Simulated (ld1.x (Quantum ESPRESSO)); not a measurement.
**Nb: an input that ld1.x accepts and what odd changes do to it**

A potential is built and tested first. Its input is then changed in one place at a time, on purpose and often against sense, to learn how the program reacts.

The numbers are computed with ld1.x (Quantum ESPRESSO) 7.5 (PW91, scalar-relativistic, spin-unpolarised reference atom).

15 further runs of the same task are left out: 12 that didn't finish, 3 set aside as unsound or not needed.

## Step 1: The design

The settings as typed:

| Property | Result |
| --- | --- |
| element | niobium (Nb, Z = 41) |
| type | PAW |
| frozen core | [Ar] 3d10 |
| valence charge | 13 |
| reference configuration | 4s2 4p6 4d4 5s1 5p0 |
| partial waves | 4s (bound): rcut 2.15, rcutus 2.25 bohr; 5s (bound): rcut 2.15, rcutus 2.25 bohr; 4p (bound): rcut 1.75, rcutus 2.00 bohr; 5p (bound, empty): rcut 1.75, rcutus 2.00 bohr; 4d (bound): rcut 1.35, rcutus 1.65 bohr; 4d channel at 0.45 Ry: rcut 1.35, rcutus 1.65 bohr |
| local potential | all-electron potential smoothed inside 1.45 bohr (lloc = -1) |
| core correction | not asked for |
| augmentation charge | BESSEL, radius 1.40 bohr |

The nodes and maxima of the atom's own shells, from an earlier all-electron run, set the scale for the radii.

All-electron outer shells of the reference configuration (PW91, scalar-relativistic, ld1.x):

```csv
shell,level (eV),outermost node (bohr),outermost maximum (bohr)
3p,-346.95,0.17,0.39
3d,-196.43,–,0.33
4s,-58.45,0.53,1.04
4p,-34.57,0.54,1.12
5s,-4.03,1.41,3.08
4d,-3.08,0.55,1.49
5p,-1.15,1.63,4.21
```

## Step 2: The unchanged input

The input, Nb.in:

```
 &input
   title='Nb', zed=41., rel=1, dft='PW91', iswitch=3,
   config='[Kr] 4d4 5s1 5p0',
   nld=3, rlderiv=2.45, eminld=-6.0, emaxld=5.0, deld=0.02
 /
 &inputp
   pseudotype=3, lpaw=.true., tm=.true., lloc=-1, rcloc=1.45,
   nlcc=.false.,
   which_augfun='BESSEL', rmatch_augfun=1.40,
   file_pseudopw='Nb.UPF', file_wfcaegen='ae.wfc', file_wfcncgen='nc.wfc', file_beta='beta', file_chi='chi', file_wfcusgen='us.wfc'
 /
6
4S  1  0   2.00   0.00  2.15  2.25  0.0
5S  2  0   1.00   0.00  2.15  2.25  0.0
4P  2  1   6.00   0.00  1.75  2.00  0.0
5P  3  1   0.00   0.00  1.75  2.00  0.0
4D  3  2   4.00   0.00  1.35  1.65  0.0
4D  3  2   0.00   0.45  1.35  1.65  0.0
 &test
   configts(1)='4s2 4p6 4d4 5s1 5p0'
 /
```

Run with:

```console
$ ld1.x < Nb.in > Nb.out
```

The output, Nb.out (without the banner and most projector matrices):

```text
     Program LD1 v.7.5
     --------------------------- All-electron run ----------------------------

     Nb
     scalar relativistic calculation

     atomic number is 41.00
     dft =PW91   lsd =0 sic =0 latt =0  beta=0.20 tr2=1.0E-14
     Exchange-correlation= PW91
                           (   1   4   2   2   0   0   0)
     mesh =1227 r(mesh) = 100.62774 a.u. xmin = -7.00 dx = 0.01250
     1 Ry =  13.60569312 eV, c = 137.03599908

     n l     nl                  e(Ry)          e(Ha)          e(eV)
     1 0     1S 1( 2.00)     -1382.6115      -691.3058    -18811.3882
     2 0     2S 1( 2.00)      -193.3985       -96.6992     -2631.3206
     2 1     2P 1( 6.00)      -172.7076       -86.3538     -2349.8069
     3 0     3S 1( 2.00)       -32.2642       -16.1321      -438.9768
     3 1     3P 1( 6.00)       -25.5002       -12.7501      -346.9480
     4 0     4S 1( 2.00)        -4.2961        -2.1480       -58.4513
     4 1     4P 1( 6.00)        -2.5406        -1.2703       -34.5671
     3 2     3D 1(10.00)       -14.4375        -7.2188      -196.4326
     4 2     4D 1( 4.00)        -0.2267        -0.1134        -3.0848
     5 0     5S 1( 1.00)        -0.2962        -0.1481        -4.0305
     5 1     5P 1( 0.00)        -0.0847        -0.0424        -1.1530

     final scf error:  3.9E-15 reached in  31 iterations

     Etot =   -7640.591466 Ry,   -3820.295733 Ha, -103955.542763 eV

     Ekin =    7866.909629 Ry,    3933.454815 Ha,  107034.758241 eV
     Encl =  -18406.278517 Ry,   -9203.139259 Ha, -250430.177039 eV
     Eh   =    3137.498022 Ry,    1568.749011 Ha,   42687.835259 eV
     Exc  =    -238.720600 Ry,    -119.360300 Ha,   -3247.959224 eV

     normalization and overlap integrals

     s(1S/1S) =  1.000000  <r> =   0.0361  <r2> =    0.0018  r(max) =   0.0235
     s(2S/2S) =  1.000000  <r> =   0.1580  <r2> =    0.0294  r(max) =   0.1335
     s(2P/2P) =  1.000000  <r> =   0.1377  <r2> =    0.0232  r(max) =   0.1066
     s(3S/3S) =  1.000000  <r> =   0.4433  <r2> =    0.2252  r(max) =   0.3961
     s(3P/3P) =  1.000000  <r> =   0.4458  <r2> =    0.2315  r(max) =   0.3912
     s(4S/4S) =  1.000000  <r> =   1.1585  <r2> =    1.5233  r(max) =   1.0371
     s(4P/4P) =  1.000000  <r> =   1.3028  <r2> =    1.9511  r(max) =   1.1179
     s(3D/3D) =  1.000000  <r> =   0.4330  <r2> =    0.2261  r(max) =   0.3325
     s(4D/4D) =  1.000000  <r> =   2.2143  <r2> =    6.2705  r(max) =   1.4902
     s(5S/5S) =  1.000000  <r> =   3.7201  <r2> =   15.9530  r(max) =   3.0769
     s(5P/5P) =  1.000000  <r> =   5.5034  <r2> =   35.5942  r(max) =   4.2056

     ------------------------ End of All-electron run ------------------------

     --------------------- Generating PAW atomic setup --------------------

      Generating local potential from pseudized AE potential:
      Matching radius rcloc =   1.4500

      Local pseudo, rcloc= 1.435 Estimated cut-off energy=    12.11 Ry

      Computing core charge for PAW:

       r > 0.76 : true rho core
       r < 0.76 : rho core = a sin(br)/r    a=  23.59  b=   3.57

      Integrated core pseudo-charge :   6.38
      Wfc-us  4S rcutus= 2.251  Estimated cut-off energy=    11.31 Ry
      Wfc-us  5S rcutus= 2.251  Estimated cut-off energy=    23.16 Ry
      Wfc-us  4P rcutus= 1.987  Estimated cut-off energy=    21.39 Ry
      Wfc-us  5P rcutus= 1.987  Estimated cut-off energy=    39.04 Ry
      Wfc-us  4D rcutus= 1.668  Estimated cut-off energy=    40.25 Ry
      Wfc-us  4D rcutus= 1.668  Estimated cut-off energy=    41.88 Ry

     Required augmentation: BESSEL   radius:    1.400000
     Suggested rho cutoff for augmentation:  49.41 Ry

     Estimated PAW energy = -334.887842 Ryd

     The PAW screened D coefficients
     4.10942     5.55462     0.00000     0.00000     0.00000     0.00000
     5.55462     4.49929     0.00000     0.00000     0.00000     0.00000
     0.00000     0.00000     1.13369     0.79048     0.00000     0.00000
     0.00000     0.00000     0.79048     0.26217     0.00000     0.00000
     0.00000     0.00000     0.00000     0.00000     0.19832     0.17111
     0.00000     0.00000     0.00000     0.00000     0.17111     0.14990

     The PAW descreened D coefficients (US)
     5.26272    -0.05847     0.00000     0.00000     0.00000     0.00000
    -0.05847    -0.97078     0.00000     0.00000     0.00000     0.00000
     0.00000     0.00000     2.62914    -0.24429     0.00000     0.00000
     0.00000     0.00000    -0.24429    -0.36464     0.00000     0.00000
     0.00000     0.00000     0.00000     0.00000     0.29651     0.29077
     0.00000     0.00000     0.00000     0.00000     0.29077     0.28346

     ------------------- End of pseudopotential generation -------------------

     [... the all-electron block is printed once more ...]


     Computing logarithmic derivative in   2.44171
     Message from routine run_pseudo:
     Warning: convergence not achieved
     Computing logarithmic derivative in   2.44171
     Computing the partial wave expansion
     R is outside the sphere for l=    0 j= 0.00
     R is outside the sphere for l=    0 j= 0.00
     R is outside the sphere for l=    1 j= 0.00
     R is outside the sphere for l=    1 j= 0.00
     R is outside the sphere for l=    2 j= 0.00
     R is outside the sphere for l=    2 j= 0.00

     ---------------------- Testing the pseudopotential ----------------------

     Nb
     scalar relativistic calculation

     atomic number is 41.00   valence charge is 13.00
     dft = SLA  PW   GGX  GGC   lsd =0 sic =0 latt =0  beta=0.20 tr2=1.0E-14
     mesh =1227 r(mesh) = 100.62774 xmin = -7.00 dx = 0.01250

     n l     nl             e AE (Ry)        e PS (Ry)    De AE-PS (Ry)
     1 0     4S   1( 2.00)       -4.29609       -4.29608       -0.00001
     2 1     4P   1( 6.00)       -2.54063       -2.54062       -0.00001
     3 2     4D   1( 4.00)       -0.22673       -0.22672       -0.00001
     2 0     5S   1( 1.00)       -0.29624       -0.29624       -0.00000
     3 1     5P   1( 0.00)       -0.08474       -0.08474       -0.00000

     eps = 9.3E-13  iter =201

     Etot =   -7640.591466 Ry,   -3820.295733 Ha, -103955.542763 eV
     Etotps =  -334.887836 Ry,    -167.443918 Ha,   -4556.381126 eV

     Ekin =     163.079766 Ry,      81.539883 Ha,    2218.813254 eV
     Encl =    -352.080640 Ry,    -176.040320 Ha,   -4790.301143 eV
     Ehrt =      92.833668 Ry,      46.416834 Ha,    1263.066403 eV
     Ecxc =    -238.720630 Ry,    -119.360315 Ha,   -3247.959640 eV

     ---------------------- End of pseudopotential test ----------------------
```

Wall time 12 s (1 thread, shared host). This counts the later configuration tests of the new file too.

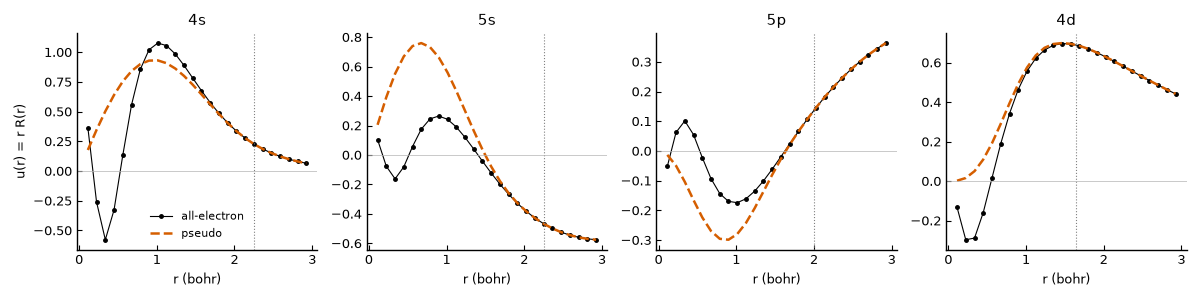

All-electron and pseudo partial waves (4s, 5s, 5p, 4d), with the matching radii dotted. The curves join 26 sampled radii, too few to resolve the innermost nodes.

## Step 3: Testing the new file in other configurations

The input, Nb.test.in:

```
 &input
   title='Nb', zed=41., rel=1, dft='PW91', iswitch=2,
   config='[Kr] 4d4 5s1 5p0'
 /
 &test
   file_pseudo='Nb.UPF', nconf=8,
   configts(1)='4s2 4p6 4d4 5s1 5p0',
   configts(2)='4s2 4p6 4d4 5s0 5p0',
   configts(3)='4s2 4p6 4d3 5s0 5p0',
   configts(4)='4s2 4p6 4d2 5s0 5p0',
   configts(5)='4s2 4p6 4d3 5s2 5p0',
   configts(6)='4s2 4p6 4d3 5s1 5p0',
   configts(7)='4s2 4p6 4d4.5 5s0.5 5p0',
   configts(8)='4s2 4p5 4d4 5s1 5p0'
 /
```

Run with:

```console
$ ld1.x < Nb.test.in > Nb.test.out
```

Nb.test.out, the pseudopotential blocks, each with the warnings that came before it:

```text
     Warning: convergence not achieved
     ---------------------- Testing the pseudopotential ----------------------

     Nb
     scalar relativistic calculation

     atomic number is 41.00   valence charge is 13.00
     dft =SLA  PW   GGX  GGC   lsd =0 sic =0 latt =0  beta=0.20 tr2=1.0E-14
     mesh =1227 r(mesh) = 100.62774 xmin = -7.00 dx = 0.01250

     n l     nl             e AE (Ry)        e PS (Ry)    De AE-PS (Ry)
     1 0     4S   1( 2.00)       -4.29609       -4.29608       -0.00001
     2 1     4P   1( 6.00)       -2.54063       -2.54062       -0.00001
     3 2     4D   1( 4.00)       -0.22673       -0.22672       -0.00001
     2 0     5S   1( 1.00)       -0.29624       -0.29624       -0.00000
     3 1     5P   1( 0.00)       -0.08474       -0.08474       -0.00000

     eps = 9.0E-12  iter =201

     Etot =   -7640.591466 Ry,   -3820.295733 Ha, -103955.542763 eV
     Etotps =  -334.887836 Ry,    -167.443918 Ha,   -4556.381126 eV

     Ekin =     163.079766 Ry,      81.539883 Ha,    2218.813254 eV
     Encl =    -352.080640 Ry,    -176.040320 Ha,   -4790.301143 eV
     Ehrt =      92.833668 Ry,      46.416834 Ha,    1263.066403 eV
     Ecxc =    -238.720630 Ry,    -119.360315 Ha,   -3247.959640 eV

     ---------------------- End of pseudopotential test ----------------------

     Warning: convergence not achieved
     ---------------------- Testing the pseudopotential ----------------------

     Nb
     scalar relativistic calculation

     atomic number is 41.00   valence charge is 13.00
     dft =SLA  PW   GGX  GGC   lsd =0 sic =0 latt =0  beta=0.20 tr2=1.0E-14
     mesh =1227 r(mesh) = 100.62774 xmin = -7.00 dx = 0.01250

     n l     nl             e AE (Ry)        e PS (Ry)    De AE-PS (Ry)
     1 0     4S   1( 2.00)       -4.76852       -4.76866        0.00014
     2 1     4P   1( 6.00)       -3.01576       -3.01591        0.00016
     3 2     4D   1( 4.00)       -0.68795       -0.68797        0.00001
     2 0     5S   1( 0.00)       -0.69577       -0.69572       -0.00005
     3 1     5P   1( 0.00)       -0.42746       -0.42748        0.00002

     eps = 5.4E-12  iter =201

     Etot =   -7640.100099 Ry,   -3820.050050 Ha, -103948.857378 eV
     Etotps =  -334.396396 Ry,    -167.198198 Ha,   -4549.694751 eV
     dEtot_ae =       0.491367 Ry
     dEtot_ps =       0.491440 Ry,   Delta E=      -0.000073 Ry

     Ekin =     162.486055 Ry,      81.243027 Ha,    2210.735399 eV
     Encl =    -345.338086 Ry,    -172.669043 Ha,   -4698.564016 eV
     Ehrt =      86.922659 Ry,      43.461329 Ha,    1182.643021 eV
     Ecxc =    -238.467024 Ry,    -119.233512 Ha,   -3244.509155 eV

     ---------------------- End of pseudopotential test ----------------------

     Warning: convergence not achieved
     ---------------------- Testing the pseudopotential ----------------------

     Nb
     scalar relativistic calculation

     atomic number is 41.00   valence charge is 13.00
     dft =SLA  PW   GGX  GGC   lsd =0 sic =0 latt =0  beta=0.20 tr2=1.0E-14
     mesh =1227 r(mesh) = 100.62774 xmin = -7.00 dx = 0.01250

     n l     nl             e AE (Ry)        e PS (Ry)    De AE-PS (Ry)
     1 0     4S   1( 2.00)       -5.58401       -5.58385       -0.00016
     2 1     4P   1( 6.00)       -3.81782       -3.81771       -0.00011
     3 2     4D   1( 3.00)       -1.40799       -1.40795       -0.00004
     2 0     5S   1( 0.00)       -1.24849       -1.24887        0.00038
     3 1     5P   1( 0.00)       -0.90598       -0.90601        0.00003

     eps = 4.5E-13  iter =201

     Etot =   -7639.064170 Ry,   -3819.532085 Ha, -103934.762840 eV
     Etotps =  -333.360494 Ry,    -166.680247 Ha,   -4535.600586 eV
     dEtot_ae =       1.527296 Ry
     dEtot_ps =       1.527342 Ry,   Delta E=      -0.000045 Ry

     Ekin =     161.552807 Ry,      80.776404 Ha,    2198.037918 eV
     Encl =    -334.877489 Ry,    -167.438745 Ha,   -4556.240352 eV
     Ehrt =      77.768384 Ry,      38.884192 Ha,    1058.092764 eV
     Ecxc =    -237.804196 Ry,    -118.902098 Ha,   -3235.490917 eV

     ---------------------- End of pseudopotential test ----------------------

     Warning: convergence not achieved
     ---------------------- Testing the pseudopotential ----------------------

     Nb
     scalar relativistic calculation

     atomic number is 41.00   valence charge is 13.00
     dft =SLA  PW   GGX  GGC   lsd =0 sic =0 latt =0  beta=0.20 tr2=1.0E-14
     mesh =1227 r(mesh) = 100.62774 xmin = -7.00 dx = 0.01250

     n l     nl             e AE (Ry)        e PS (Ry)    De AE-PS (Ry)
     1 0     4S   1( 2.00)       -6.54359       -6.54278       -0.00081
     2 1     4P   1( 6.00)       -4.75599       -4.75514       -0.00085
     3 2     4D   1( 2.00)       -2.25361       -2.25322       -0.00039
     2 0     5S   1( 0.00)       -1.88789       -1.89013        0.00224
     3 1     5P   1( 0.00)       -1.47492       -1.47490       -0.00002

     eps = 2.8E-11  iter =201

     Etot =   -7637.242480 Ry,   -3818.621240 Ha, -103909.977489 eV
     Etotps =  -331.538965 Ry,    -165.769483 Ha,   -4510.817418 eV
     dEtot_ae =       3.348986 Ry
     dEtot_ps =       3.348871 Ry,   Delta E=       0.000115 Ry

     Ekin =     159.732061 Ry,      79.866031 Ha,    2173.265408 eV
     Encl =    -322.184121 Ry,    -161.092061 Ha,   -4383.538285 eV
     Ehrt =      67.867512 Ry,      33.933756 Ha,     923.384535 eV
     Ecxc =    -236.954417 Ry,    -118.477208 Ha,   -3223.929076 eV

     ---------------------- End of pseudopotential test ----------------------

     Warning: convergence not achieved
     ---------------------- Testing the pseudopotential ----------------------

     Nb
     scalar relativistic calculation

     atomic number is 41.00   valence charge is 13.00
     dft =SLA  PW   GGX  GGC   lsd =0 sic =0 latt =0  beta=0.20 tr2=1.0E-14
     mesh =1227 r(mesh) = 100.62774 xmin = -7.00 dx = 0.01250

     n l     nl             e AE (Ry)        e PS (Ry)    De AE-PS (Ry)
     1 0     4S   1( 2.00)       -4.47481       -4.47431       -0.00050
     2 1     4P   1( 6.00)       -2.70914       -2.70832       -0.00081
     3 2     4D   1( 3.00)       -0.34390       -0.34329       -0.00061
     2 0     5S   1( 2.00)       -0.34790       -0.34793        0.00004
     3 1     5P   1( 0.00)       -0.11038       -0.11025       -0.00014

     eps = 5.2E-12  iter =201

     Etot =   -7640.629800 Ry,   -3820.314900 Ha, -103956.064322 eV
     Etotps =  -334.926546 Ry,    -167.463273 Ha,   -4556.907801 eV
     dEtot_ae =      -0.038334 Ry
     dEtot_ps =      -0.038710 Ry,   Delta E=       0.000376 Ry

     Ekin =     163.213970 Ry,      81.606985 Ha,    2220.639187 eV
     Encl =    -350.556036 Ry,    -175.278018 Ha,   -4769.557842 eV
     Ehrt =      90.909343 Ry,      45.454671 Ha,    1236.884622 eV
     Ecxc =    -238.493823 Ry,    -119.246912 Ha,   -3244.873768 eV

     ---------------------- End of pseudopotential test ----------------------

     Warning: convergence not achieved
     ---------------------- Testing the pseudopotential ----------------------

     Nb
     scalar relativistic calculation

     atomic number is 41.00   valence charge is 13.00
     dft =SLA  PW   GGX  GGC   lsd =0 sic =0 latt =0  beta=0.20 tr2=1.0E-14
     mesh =1227 r(mesh) = 100.62774 xmin = -7.00 dx = 0.01250

     n l     nl             e AE (Ry)        e PS (Ry)    De AE-PS (Ry)
     1 0     4S   1( 2.00)       -4.98898       -4.98848       -0.00050
     2 1     4P   1( 6.00)       -3.22403       -3.22340       -0.00063
     3 2     4D   1( 3.00)       -0.84224       -0.84176       -0.00048
     2 0     5S   1( 1.00)       -0.77611       -0.77617        0.00006
     3 1     5P   1( 0.00)       -0.48219       -0.48209       -0.00010

     eps = 5.3E-13  iter =201

     Etot =   -7640.071851 Ry,   -3820.035926 Ha, -103948.473046 eV
     Etotps =  -334.368456 Ry,    -167.184228 Ha,   -4549.314605 eV
     dEtot_ae =       0.519615 Ry
     dEtot_ps =       0.519380 Ry,   Delta E=       0.000235 Ry

     Ekin =     162.639884 Ry,      81.319942 Ha,    2212.828346 eV
     Encl =    -343.403381 Ry,    -171.701690 Ha,   -4672.241013 eV
     Ehrt =      84.556509 Ry,      42.278254 Ha,    1150.449913 eV
     Ecxc =    -238.161468 Ry,    -119.080734 Ha,   -3240.351851 eV

     ---------------------- End of pseudopotential test ----------------------

     Warning: convergence not achieved
     ---------------------- Testing the pseudopotential ----------------------

     Nb
     scalar relativistic calculation

     atomic number is 41.00   valence charge is 13.00
     dft =SLA  PW   GGX  GGC   lsd =0 sic =0 latt =0  beta=0.20 tr2=1.0E-14
     mesh =1227 r(mesh) = 100.62774 xmin = -7.00 dx = 0.01250

     n l     nl             e AE (Ry)        e PS (Ry)    De AE-PS (Ry)
     1 0     4S   1( 2.00)       -4.22372       -4.22383        0.00011
     2 1     4P   1( 6.00)       -2.47220       -2.47231        0.00011
     3 2     4D   1( 4.50)       -0.18048       -0.18050        0.00001
     2 0     5S   1( 0.50)       -0.27491       -0.27489       -0.00001
     3 1     5P   1( 0.00)       -0.07492       -0.07492       -0.00000

     eps = 3.1E-12  iter =201

     Etot =   -7640.550334 Ry,   -3820.275167 Ha, -103954.983131 eV
     Etotps =  -334.846647 Ry,    -167.423323 Ha,   -4555.820720 eV
     dEtot_ae =       0.041132 Ry
     dEtot_ps =       0.041189 Ry,   Delta E=      -0.000057 Ry

     Ekin =     162.939623 Ry,      81.469811 Ha,    2216.906503 eV
     Encl =    -352.606438 Ry,    -176.303219 Ha,   -4797.454985 eV
     Ehrt =      93.632868 Ry,      46.816434 Ha,    1273.940069 eV
     Ecxc =    -238.812700 Ry,    -119.406350 Ha,   -3249.212308 eV

     ---------------------- End of pseudopotential test ----------------------

     Warning: convergence not achieved
     ---------------------- Testing the pseudopotential ----------------------

     Nb
     scalar relativistic calculation

     atomic number is 41.00   valence charge is 13.00
     dft =SLA  PW   GGX  GGC   lsd =0 sic =0 latt =0  beta=0.20 tr2=1.0E-14
     mesh =1227 r(mesh) = 100.62774 xmin = -7.00 dx = 0.01250

     n l     nl             e AE (Ry)        e PS (Ry)    De AE-PS (Ry)
     1 0     4S   1( 2.00)       -5.13110       -5.13016       -0.00093
     2 1     4P   1( 5.00)       -3.34968       -3.34839       -0.00129
     3 2     4D   1( 4.00)       -0.91785       -0.91715       -0.00070
     2 0     5S   1( 1.00)       -0.79637       -0.79647        0.00010
     3 1     5P   1( 0.00)       -0.49226       -0.49215       -0.00012

     eps = 3.6E-12  iter =201

     Etot =   -7637.665775 Ry,   -3818.832887 Ha, -103915.736706 eV
     Etotps =  -331.961458 Ry,    -165.980729 Ha,   -4516.565733 eV
     dEtot_ae =       2.925691 Ry
     dEtot_ps =       2.926377 Ry,   Delta E=      -0.000686 Ry

     Ekin =     159.690049 Ry,      79.845025 Ha,    2172.693805 eV
     Encl =    -337.057719 Ry,    -168.528860 Ha,   -4585.903894 eV
     Ehrt =      83.248189 Ry,      41.624095 Ha,    1132.649317 eV
     Ecxc =    -237.841978 Ry,    -118.920989 Ha,   -3236.004960 eV

     ---------------------- End of pseudopotential test ----------------------
```

Energies count from the reference configuration 4s2 4p6 4d4 5s1 5p0; the error is all-electron less pseudo. A star marks tests that logged a warning.

| valence configuration | charge | ΔE all-electron (eV) | error AE − PS (meV) |
| --- | --- | --- | --- |
| 4s2 4p6 4d4 5s0 5p0 * | +1 | 6.685 | -1.0 |
| 4s2 4p6 4d3 5s0 5p0 * | +2 | 20.780 | -0.6 |
| 4s2 4p6 4d2 5s0 5p0 * | +3 | 45.565 | +1.6 |
| 4s2 4p6 4d3 5s2 5p0 * | 0 | -0.522 | +5.1 |
| 4s2 4p6 4d3 5s1 5p0 * | +1 | 7.070 | +3.2 |
| 4s2 4p6 4d4.5 5s0.5 5p0 * | 0 | 0.560 | -0.8 |
| 4s2 4p5 4d4 5s1 5p0 * | +1 | 39.806 | -9.3 |

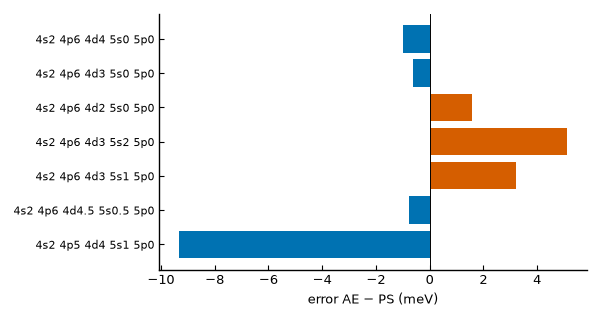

Error of the potential in each test configuration.

## Step 4: Scattering by logarithmic derivatives

Taken from the files of the generation run. The phase is arctan(r·u′/u) with u = r·R, unwrapped, with energies in Ry. A pole is an energy at which the radial function vanishes at the test radius. The pseudo phase is shifted by a multiple of π to meet the all-electron one at the reference energy. Levels narrower than the energy grid can be missing from the poles. Left out: s, p, where the overlap operator is not positive , so their phases aren't trusted. The last column is the largest difference on the grid between −1 and +1 Ry.

| channel | radius (bohr) | reference (Ry) | poles AE | poles PS | window around the reference with phases within 0.05 rad (Ry) | largest difference near zero (rad) |
| --- | --- | --- | --- | --- | --- | --- |
| d | 2.44 | -0.23 | 0.63 | 0.63 | the whole range | 0.000 |

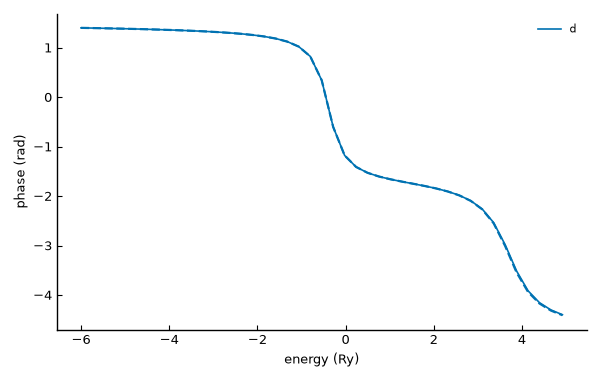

Phases by channel: all-electron solid, pseudo dashed.

[end of part 1 of 2]
